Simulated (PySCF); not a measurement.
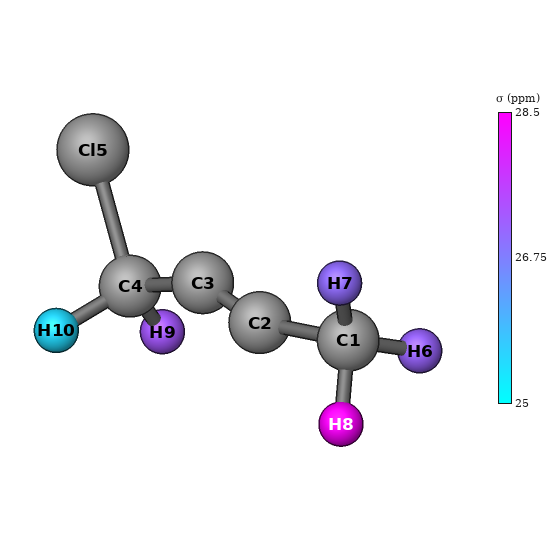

Atoms are coloured by their isotropic NMR shieldings (H only, the others grey). Geometry: a frame of a GFN2-xTB molecular-dynamics simulation, not a minimum. Method: GIAO PBE0/pcSseg-1 NMR shielding, non-relativistic, gas phase (PySCF 2.14.0).

Give the isotropic NMR shieldings of the H atoms atom by atom.

```csv
atom,σ (ppm)
H6,27.11
H7,27.00
H8,28.48
H9,27.28
H10,25.50
```

The PBE0/pcSseg-1 NMR shielding run behind this (10 atoms in its input) needed 16 s of wall time on one thread (processor not recorded).
